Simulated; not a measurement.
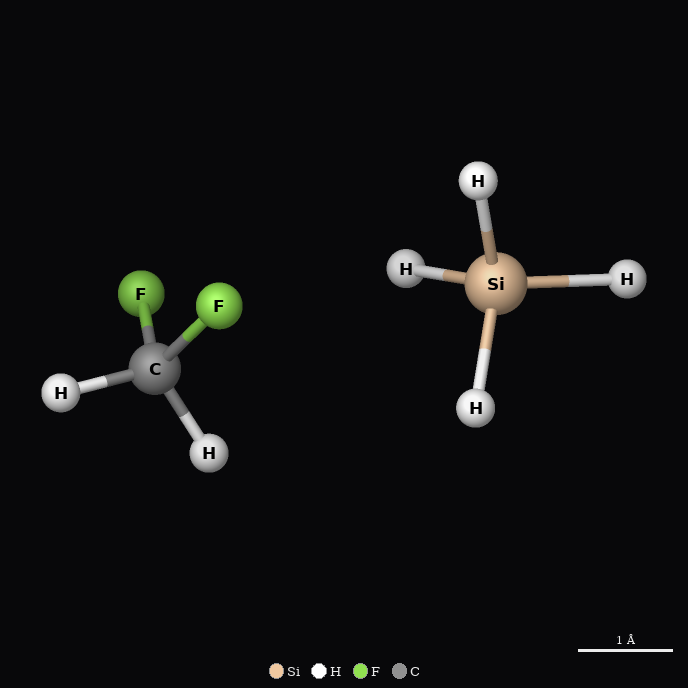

Computed geometry: PBE-D4/def2-SVP optimisation. No frequency run is at hand to confirm it as a minimum.

What does the picture show?

It has 10 atoms: 1 carbon, 6 hydrogen, 2 fluorine and 1 silicon (CH6F2Si). As SMILES it reads `FCF.[SiH4]`. Judged by distances it falls into 2 fragments: SiH4, CH2F2. It has no ring. Among its groups: C–F bond, Si–H bond. The point group is C1. Coordination: 1 Si tetrahedral; 1 C tetrahedral.

Time and hardware: the calculation behind this (10 atoms in its input) took 8.5 s of wall time on 4 threads of Intel Xeon Platinum 8581C. The host was shared, so the time is rough. The program was a development build.
